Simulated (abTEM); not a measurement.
# Atom columns of RbMnF₃ along [110]: a STEM simulation

RbMnF₃ (space group Pm3̄m, No. 221), a = 4.287 Å. Multislice simulation (abTEM) with 200 keV electrons focused to a probe of 18 mrad half-angle, through 24 Å of crystal along [110], with the atoms at rest. The potential is that of free atoms plus the change by bonding from a PBE density from GPAW (a 550 eV cutoff and 5 × 5 × 5 k-points). Columns that are equal by symmetry are averaged. Symbols in the lower left quarter mark the atom columns.

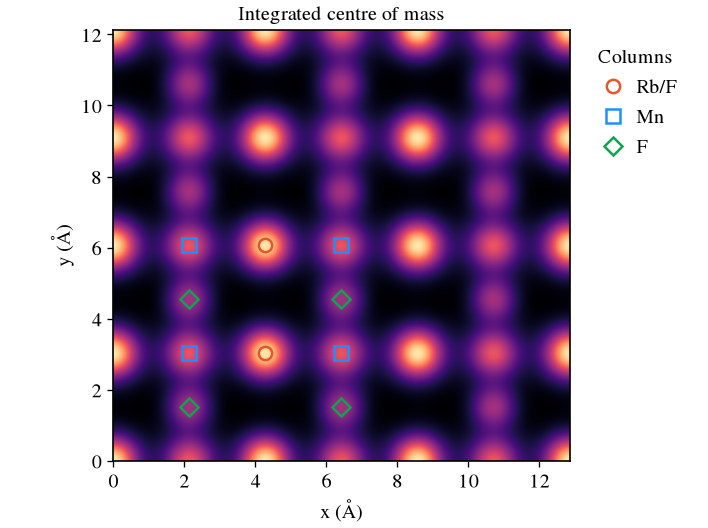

The integrated centre-of-mass signal is built from the deflection of the beam and is bright on the atoms; here the Rb/F column is the brightest and F the faintest of the columns. In the length of one repeat the Rb/F column holds two atoms and the Mn column one.

Cost of the run (abTEM, STEM image, RbMnF3): 7.7 s of wall time on 1 thread of Intel Xeon at 2.60GHz (Ice Lake), shared host.
